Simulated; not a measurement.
**FH3OSiSn: rigid scan of one bond length**

How does the energy of FH3OSiSn change as one bond is stretched? A script is to give a rigid scan of one bond length; the system is FH3OSiSn.

Program: the Python package of the program. Level of theory: r2SCAN+D3(BJ)/def2-SVP. These are calculated values, not measurements.

### 1 The system

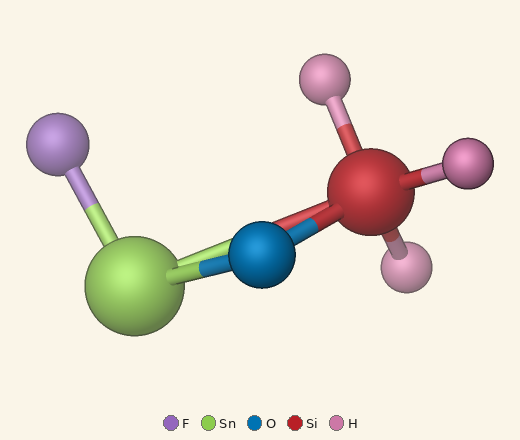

The starting structure, viewed from a chosen angle; fluorine purple, tin green, oxygen blue, silicon red, hydrogen pink.

The script holds or builds the structure itself.

### 2 Script

File scan.py:

```python
import dft as az
import matplotlib.pyplot as plt
import numpy as np


def main() -> None:
    geometry_ang = [
        ("F", [-1.6633, -2.0874, 0.9147]),
        ("Sn", [-0.1834, -2.0487, -0.2929]),
        ("O", [1.0689, -0.6391, 0.2555]),
        ("Si", [0.4161, 0.8552, -0.144]),
        ("H", [0.1015, 0.8971, -1.6081]),
        ("H", [-0.9296, 0.9945, 0.5869]),
        ("H", [1.2509, 1.9603, 0.2423]),
    ]
    system = az.Crystal.molecule()
    for symbol, xyz in geometry_ang:
        system = system.atom(symbol, xyz)

    symbols = [site.symbol for site in system.cartesian_sites]
    start = np.array([site.position_ang for site in system.cartesian_sites])
    axis = (start[0] - start[1]) / np.linalg.norm(start[0] - start[1])
    moving = [0]
    lengths, energies = [1.681, 1.758, 1.834, 1.91, 1.987, 2.063, 2.14, 2.254], []
    for length in lengths:
        xyz = start.copy()
        xyz[moving] += (length - np.linalg.norm(start[0] - start[1])) * axis
        point = az.Crystal.molecule()
        for symbol, xyz in zip(symbols, xyz):
            point = point.atom(symbol, xyz.tolist())
        calculation = (
            point.calculation()
            .basis(gaussian="def2-SVP")
            .functional("r2scan", dispersion="d3bj")
        )
        data = calculation.run(threads=1, pin="off").report
        energies.append(data["free_energy_ev"])
        print(f"r = {length:6.3f} A  E = {energies[-1]:.5f} eV  <S^2> = {abs(data['mean_field']['state']['spin_squared']):.3f}")

    fit = np.polynomial.Polynomial.fit(lengths, np.array(energies) - min(energies), 4).convert()
    roots = [r.real for r in fit.deriv().roots() if abs(r.imag) < 1e-9 and fit.deriv(2)(r.real) > 0]
    r_e = min(roots, key=lambda r: abs(r - lengths[int(np.argmin(energies))]))
    print(f"minimum of the fit at {r_e:.4f} A, force constant {fit.deriv(2)(r_e):.2f} eV/A^2")
    plt.figure(figsize=(4.5, 3))
    plt.plot(lengths, np.array(energies) - min(energies), "o-")
    plt.xlabel("bond length (A)")
    plt.ylabel("E - E(min) (eV)")
    plt.tight_layout()
    plt.savefig("scan.png", dpi=100)


if __name__ == "__main__":
    main()
```

### 3 What the engine is handed

The engine receives this input (first run):

```yaml
crystal:
  periodic: [false, false, false]
  atoms:
    - { symbol: F, position_ang: [-1.4855458550334244, -2.0827516552400795, 0.7696524255276459] }
    - { symbol: Sn, position_ang: [-0.1834, -2.0487, -0.2929] }
    - { symbol: O, position_ang: [1.0689, -0.6391, 0.2555] }
    - { symbol: Si, position_ang: [0.4161, 0.8552, -0.144] }
    - { symbol: H, position_ang: [0.1015, 0.8971, -1.6081] }
    - { symbol: H, position_ang: [-0.9296, 0.9945, 0.5869] }
    - { symbol: H, position_ang: [1.2509, 1.9603, 0.2423] }
basis:
  gaussian:
    orbitals: def2-SVP
hamiltonian:
  xc: r2scan
  dispersion: d3bj
```

### 4 Running it

On the command line:

```bash
python scan.py
```

What it wrote:

```text
DeckWarning: the engine holds no damping parameters fitted to this dispersion correction and functional, so the run takes those fitted to r2scan beside the three-body term, which d3bj leaves out (hamiltonian.dispersion, under Limitations)
r =  1.681 A  E = -18515.34815 eV  <S^2> = 0.000
r =  1.758 A  E = -18516.12746 eV  <S^2> = 0.000
r =  1.834 A  E = -18516.56016 eV  <S^2> = 0.000
r =  1.910 A  E = -18516.75741 eV  <S^2> = 0.000
r =  1.987 A  E = -18516.78961 eV  <S^2> = 0.000
r =  2.063 A  E = -18516.70774 eV  <S^2> = 0.000
r =  2.140 A  E = -18516.54788 eV  <S^2> = 0.000
r =  2.254 A  E = -18516.22597 eV  <S^2> = 0.000
minimum of the fit at 1.9643 A, force constant 21.49 eV/A^2
```

(Warnings from the package without file and line.)

Wall time 24 s (1 thread of Intel Xeon 6975P-C (Granite Rapids), shared host); peak memory 0.25 GiB.

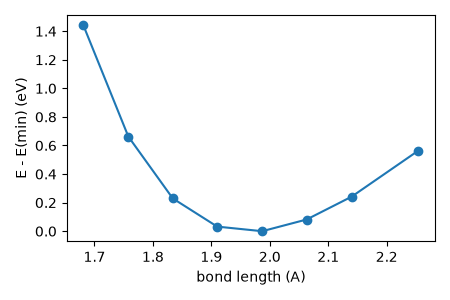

scan.png, as the script drew it.

### 5 Inputs of later runs

The engine's inputs for some of the other runs:

Run 2, against run 1:

```diff
@@ -4 +4 @@
-    - { symbol: F, position_ang: [-1.4855458550334244, -2.0827516552400795, 0.7696524255276459] }
+    - { symbol: F, position_ang: [-1.5451920363764187, -2.08431142766928, 0.8183237739902447] }
```

Run 5, against run 1:

```diff
@@ -4 +4 @@
-    - { symbol: F, position_ang: [-1.4855458550334244, -2.0827516552400795, 0.7696524255276459] }
+    - { symbol: F, position_ang: [-1.7225813289419478, -2.088950231387292, 0.963073628508883] }
```

Run 8, against run 1:

```diff
@@ -4 +4 @@
-    - { symbol: F, position_ang: [-1.4855458550334244, -2.0827516552400795, 0.7696524255276459] }
+    - { symbol: F, position_ang: [-1.9294063993131103, -2.094358792927507, 1.1318431095415311] }
```

### 6 The engine's runs

One row for each of the 8 runs:

```tsv
run	distance (Å)	energy from run 5 (eV)	SCF cycles	CPU time (s)
1	1.68	1.4415	17	3.7
2	1.76	0.6621	17	2.5
3	1.83	0.2294	17	2.5
4	1.91	0.0322	17	3
5	1.99	0.0000	17	2.4
6	2.06	0.0819	17	2.7
7	2.14	0.2417	16	3.1
8	2.25	0.5636	17	2.9
```

### 7 Results

```
                        quantity     value
bond length at the fit's minimum  1.9643 Å
                   runs compared         8
                 range of energy  1.441 eV
      lowest point, distance (Å)      1.99
```

The curve has its lowest point inside the range, at 1.99. The ends stand 1.44 and 0.564 eV above it. The distance scanned is the script's pair 1, 0. These settings explore the input space; basis and method may be short of convergence. The rest of the molecule is held rigid at a force-field or estimated start geometry, and the basis set is modest; single-reference methods fail as a bond breaks. def2 sets replace the cores of elements past krypton by effective core potentials.
